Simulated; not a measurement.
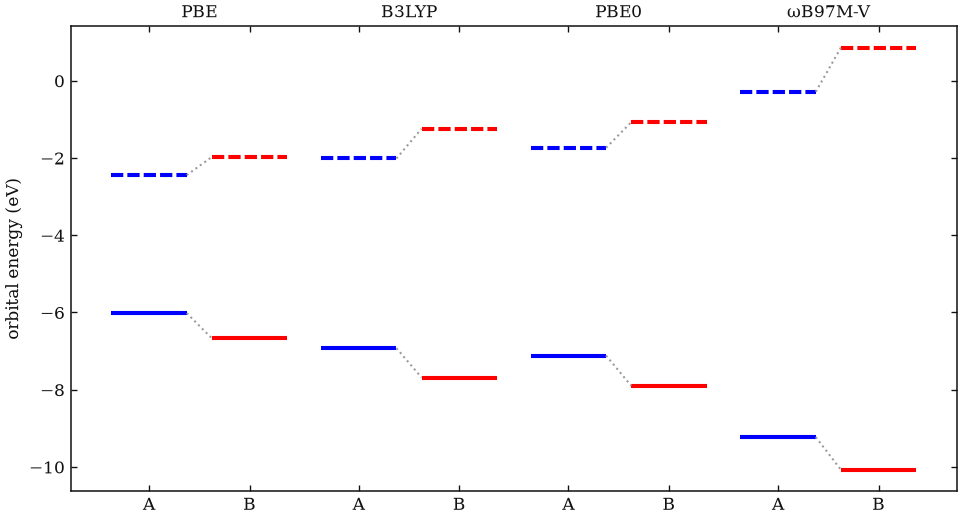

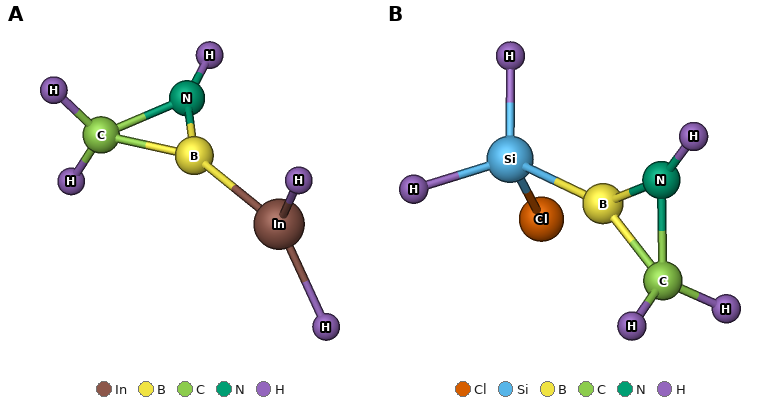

One change: A, CH₅BInN (SMILES [InH2][B]1CN1), becomes B, CH₅BClNSi (SMILES Cl[SiH2]B1CN1). InH₂ on B is replaced by SiH₂Cl (bound through Si). HOMO (solid) and LUMO (dashed) computed in def2-TZVPP at PBE0-D4/def2-TZVP geometries, both minima by their frequencies, gas phase. Empty levels above zero depend strongly on the basis.

> What does the change do to HOMO and LUMO?

PBE: the HOMO falls by 0.65 eV, the LUMO rises by 0.47 eV, and the separation goes from 3.57 to 4.70 eV. B3LYP: the HOMO falls by 0.76 eV, the LUMO rises by 0.77 eV, and the separation goes from 4.91 to 6.44 eV. PBE0: the HOMO falls by 0.78 eV, the LUMO rises by 0.66 eV, and the separation goes from 5.38 to 6.83 eV. ωB97M-V: the HOMO falls by 0.85 eV, the LUMO rises by 1.14 eV, and the separation goes from 8.94 to 10.93 eV.

> Do the functionals agree on the effect?

They agree on the direction for both levels; the HOMO shift lies between −0.85 and −0.65 eV and the LUMO shift between 0.47 and 1.14 eV, while the separations themselves differ by up to 6.2 eV between functionals.

Known limits of this run: core potentials past krypton; spin-orbit coupling is left out, and with In it can shift these values; one conformer of each flexible molecule.
